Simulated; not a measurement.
# Ti2NF2 monolayer: heat capacity C_V against temperature, fitted and tested on a withheld row

System: Ti2NF2 monolayer, 1 N, 2 Ti and 2 F in the cell. Cell as run: a = 3.015, b = 3.015, c = 33.200 Å, angles 90.0, 90.0, 120.0°, 5 atoms. From the study “Ti2NF2 monolayer: from the cell to its phonons”.

Method: DFT PBEsol, scalar-relativistic, plane waves, PAW. Settings shared by all rows: cutoff 420 eV, 20×20×1 k-mesh, 4×4×1 q-mesh, Methfessel-Paxton occupations, smearing width 0.15 eV. This run has no spin polarisation, although Ti can carry a moment. Values taken over the cell's volume include its vacuum. The program's warnings: symmetry narrowed by fft grid. The phonon runs are without spin polarisation, although the cell has an odd electron count. In a sheet or slab the interpolated bending branch near Γ is rough, since the rotational sum rule isn't imposed. The starting cell was built on a prototype and not taken from a measurement. These are harmonic frequencies at zero temperature: anharmonic shifts, linewidths and thermal expansion are left out.

Harmonic thermodynamic functions per atom, from the density of states. Interpolated from a 4×4×1 q mesh.

The table, with one value held back:

```
temperature (K)  heat capacity C_V (J/mol-atom/K)
              0                              0.00
            100                              7.18
            200                             15.55
            300                             19.52
            400                             21.52
            500                             22.62
            600                             23.27
            700                             23.68
            800                             23.96
            900                             24.16
           1000                                 ?
```

Fit the rows given and predict the heat capacity C_V at temperature = 1000 K.

**Law.** At high temperature the harmonic heat capacity approaches 3R as C_V = 3R (1 − Θ²/20T² + b/T⁴), a parabola in 1/T², with Θ the second-moment Debye temperature. Only rows above 0.85 × 3R are used. In symbols, C_V = c0 + c1 w + c2 w², w = 10⁴/T², with heat capacity C_V in J/mol-atom/K.

**Fit.** Least squares on 6 rows gives c0 = 24.911, c1 = -62.9108 and c2 = 138.711.

```
temperature (K)         w  computed     fit  computed − fit
            400    0.0625     21.52  21.521          -0.001
            500      0.04     22.62  22.617           0.003
            600  0.027778     23.27  23.271          -0.001
            700  0.020408     23.68  23.685          -0.005
            800  0.015625     23.96  23.962          -0.002
            900  0.012346     24.16  24.155           0.005
```

The intercept, 24.91, stands against 3R = 24.94 J/(mol K). From the linear term, Θ = √(−20 × 10⁴ c1 / c0) = 711 K.

**Prediction.** At temperature = 1000 K, w = 0.01, so the law predicts 24.296 J/mol-atom/K. The computed value is 24.30 J/mol-atom/K, within one unit of its last digit of the prediction. The row lies beyond the fitted rows, so this is an extrapolation. The miss is of the size of the rounding of the printed values.

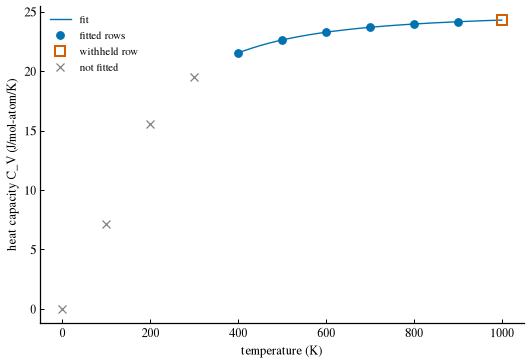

The rows, the fitted law and the withheld row.

Run time: 17 min on 8 threads of Arm Neoverse V2, shared host (DFPT phonons, PBEsol, Ti2NF2, 5 atoms, k-mesh 20×20×1, cutoff 420 eV, q-mesh 4×4×1).

[Logs are printed without paths, hosts, clocks, repeated set-up lines and the standing remarks that a program may print on its own settings, such as how far it seeks lower states.]

[Hosts, paths, dates, database ids (printed as entryN), source tags and the programs' standing remarks are cut or masked in the printed files.]
